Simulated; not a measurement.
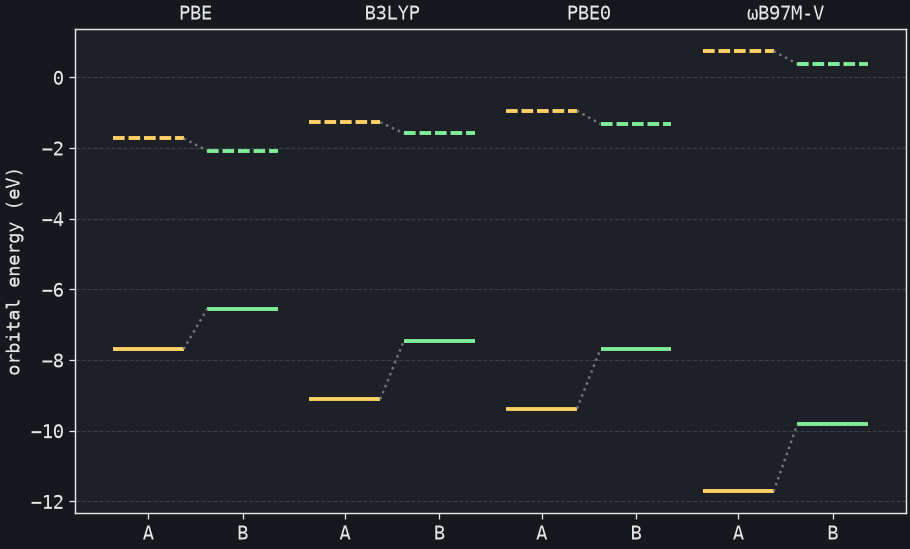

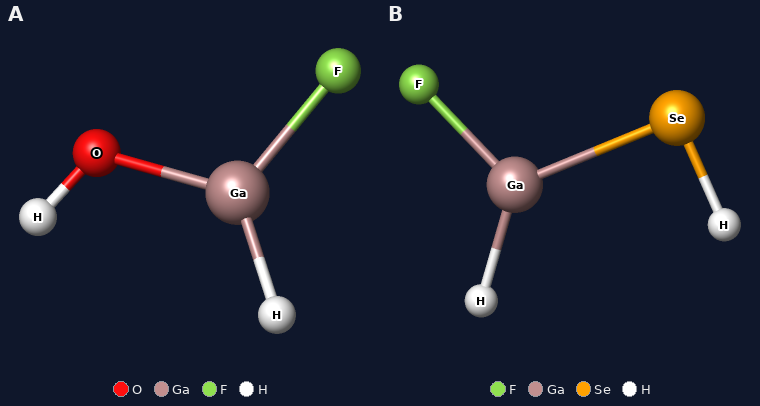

One change: A, GaH₂OF (SMILES [OH][GaH][F]), becomes B, GaH₂SeF (SMILES [F][GaH][SeH]). OH on Ga is replaced by SeH. HOMO (solid) and LUMO (dashed) computed in def2-TZVPP at PBE0-D4/def2-TZVP geometries, both minima by their frequencies, gas phase. Empty levels above zero depend strongly on the basis.

What does the change do to HOMO and LUMO?

PBE: the HOMO rises by 1.14 eV, the LUMO falls by 0.34 eV, and the separation goes from 5.96 to 4.48 eV. B3LYP: the HOMO rises by 1.66 eV, the LUMO falls by 0.32 eV, and the separation goes from 7.84 to 5.86 eV. PBE0: the HOMO rises by 1.69 eV, the LUMO falls by 0.38 eV, and the separation goes from 8.42 to 6.36 eV. ωB97M-V: the HOMO rises by 1.90 eV, the LUMO falls by 0.36 eV, and the separation goes from 12.46 to 10.20 eV.

Do the functionals agree on the effect?

They agree on the direction for both levels; the HOMO shift lies between 1.14 and 1.90 eV and the LUMO shift between −0.38 and −0.32 eV, while the separations themselves differ by up to 6.5 eV between functionals.
